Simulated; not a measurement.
## Electronic structure of CH$_{7}$AlB$_{2}$O$_{2}$ in real space

Input file:

```
crystal:
  periodic: [false, false, false]
  atoms:
    - { symbol: O, position_ang: [-2.3398, -1.0615, 0.1657] }
    - { symbol: B, position_ang: [-1.1193, -0.4059, 0.5232] }
    - { symbol: C, position_ang: [-0.0842, -0.0303, -0.6122] }
    - { symbol: Al, position_ang: [1.6858, -1.0884, -0.3284] }
    - { symbol: B, position_ang: [0.2798, 1.5184, -0.5791] }
    - { symbol: O, position_ang: [0.85, 2.1584, 0.6331] }
    - { symbol: H, position_ang: [-2.1834, -1.9885, 0.1749] }
    - { symbol: H, position_ang: [-0.8362, -0.1819, 1.6571] }
    - { symbol: H, position_ang: [-0.4613, -0.2731, -1.5532] }
    - { symbol: H, position_ang: [1.548, -2.6618, -0.615] }
    - { symbol: H, position_ang: [2.5448, -0.6943, 0.9194] }
    - { symbol: H, position_ang: [0.1171, 2.1911, -1.5097] }
    - { symbol: H, position_ang: [-0.22444, 0.72677, 0.11944] }
basis:
  gaussian: { orbitals: def2-SVP }
hamiltonian:
  xc: pbe0
  dispersion: d4
relax:
  f_tol: 0.02
  max_steps: 50
output:
  orbitals: {}
```

Command:

```sh
dft run input.yaml --threads 2 --pin off --max-ram 3072MiB --backend cpu --events-out ev --progress --plain --runs-dir out
```

The fields are those of the run's last geometry, not of the input's.

Level of theory: RKS PBE0-D4/def2-SVP.

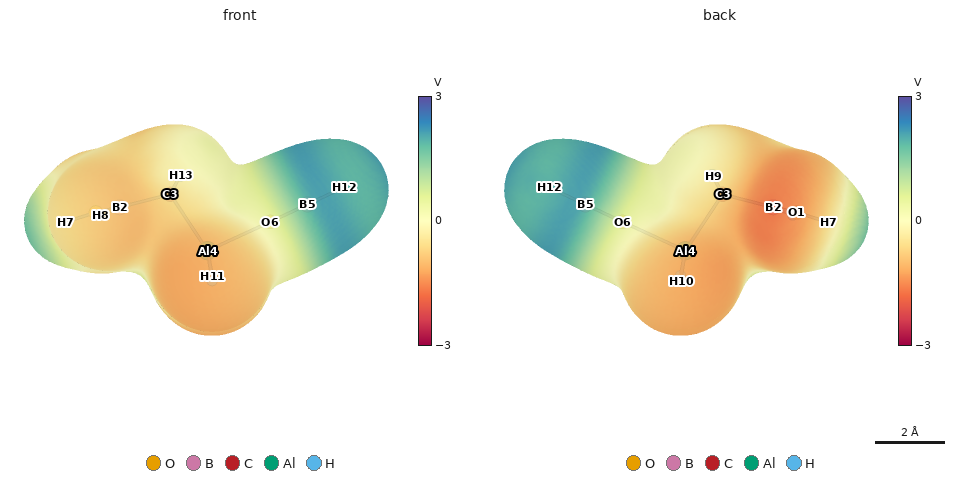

Figure 1. The molecular electrostatic potential painted on the density surface at 0.001 e/bohr³, seen from the front and from behind; red is negative and blue positive.

> Which sites attract a positive test charge, and which a negative one?

A positive charge is drawn to the negative regions and a negative charge to the positive ones. The most negative region (about −1.7 V, or −39 kcal/mol for a unit charge) lies over O1, the most positive (about +2.1 V, or +48 kcal/mol for a unit charge) over B5 and H12. O1 is a likely acceptor of a hydrogen bond.

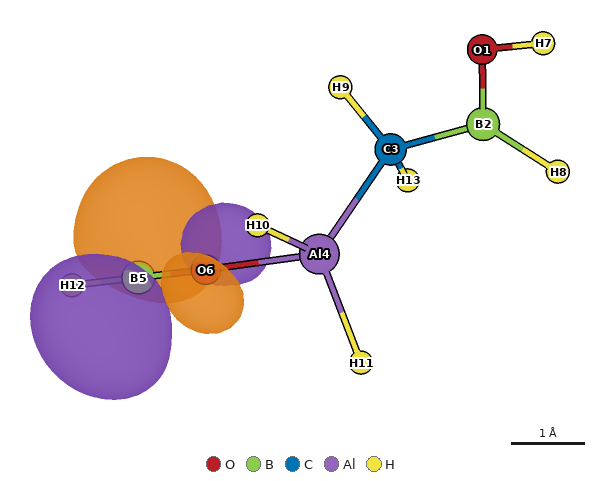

Figure 2. One frontier orbital at ±0.15 Å⁻³ᐟ² (orange and purple are the two phases), seen at an oblique angle.

> Which orbital is it: HOMO or LUMO?

The LUMO, at −1.37 eV. It lies mainly on B5 (about 65 %), O6 (about 20 %) and H12 (about 10 %).

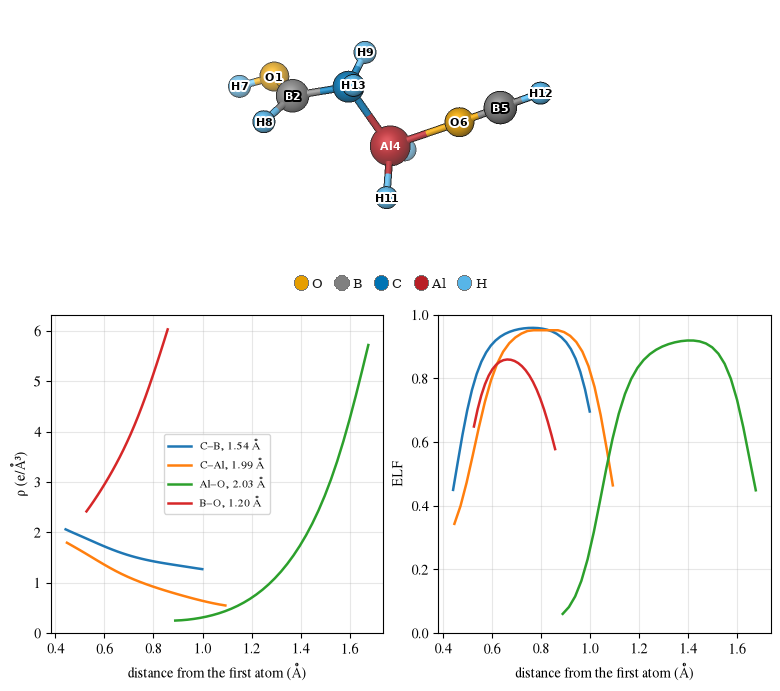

Figure 3. Electron density and electron localisation function along straight lines between neighbouring atoms. The curves leave out the atomic cores. The structure is drawn too.

> What can be read from the curves?

C–B (1.54 Å): the density is about 1.5 e/Å³ at the midpoint; the ELF peaks at about 0.95 between the atoms, as expected for a shared electron pair.
C–Al (1.99 Å): the density is about 0.65 e/Å³ at the midpoint; the ELF peaks at about 0.95 between the atoms: a shared but strongly polarised pair.
Al–O (2.03 Å): ρ at the midpoint is about 0.33 e/Å³; the ELF peaks at about 0.90 in the valence shell of O, 0.6 Å from its nucleus, and is about 0.30 at the midpoint.
B–O (1.20 Å): ρ is about 3 e/Å³ halfway; the ELF peaks at about 0.85 between the atoms, as expected for a short, strongly polar bond.

Time and hardware: the PBE0-D4/def2-SVP relaxation behind this (13 atoms in its input) took 2 min (wall time) on 2 threads of Intel Xeon Platinum 8488C (Sapphire Rapids), with a peak memory of 0.32 GiB. The host was shared, and the program was a development build.
